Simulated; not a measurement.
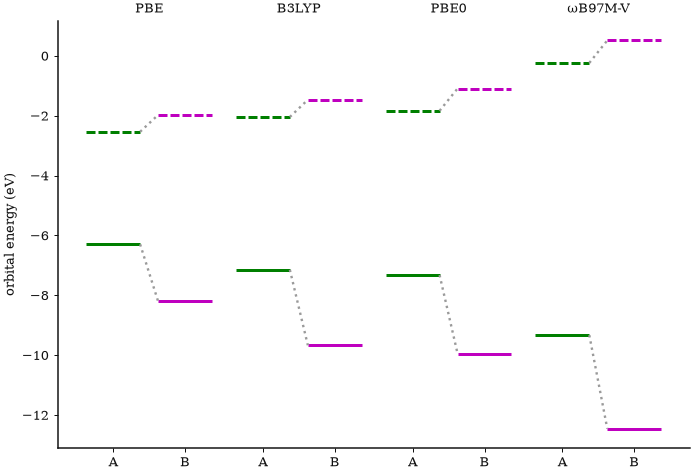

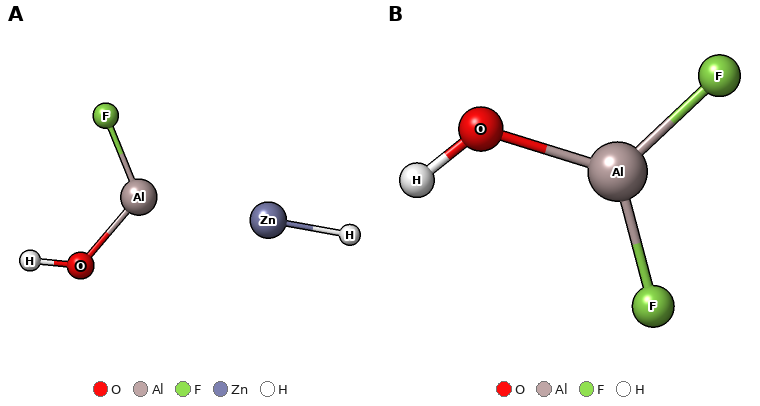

One change: A, ZnAlH₂OF (SMILES [OH][Al]([F])[ZnH]), becomes B, AlHOF₂ (SMILES [OH][Al]([F])[F]). ZnH on Al is replaced by F. HOMO (solid) and LUMO (dashed) computed in def2-TZVPP at PBE0-D4/def2-TZVP geometries, both minima by their frequencies, gas phase. Empty levels above zero depend strongly on the basis.

What does the change do to HOMO and LUMO?

Answer. PBE: the HOMO falls by 1.91 eV, the LUMO rises by 0.56 eV, and the separation goes from 3.76 to 6.23 eV. B3LYP: the HOMO falls by 2.52 eV, the LUMO rises by 0.57 eV, and the separation goes from 5.11 to 8.20 eV. PBE0: the HOMO falls by 2.62 eV, the LUMO rises by 0.74 eV, and the separation goes from 5.49 to 8.85 eV. ωB97M-V: the HOMO falls by 3.12 eV, the LUMO rises by 0.75 eV, and the separation goes from 9.10 to 12.97 eV.

Do the functionals agree on the effect?

Answer. They agree on the direction for both levels; the HOMO shift lies between −3.12 and −1.91 eV and the LUMO shift between 0.56 and 0.75 eV, while the separations themselves differ by up to 6.7 eV between functionals.
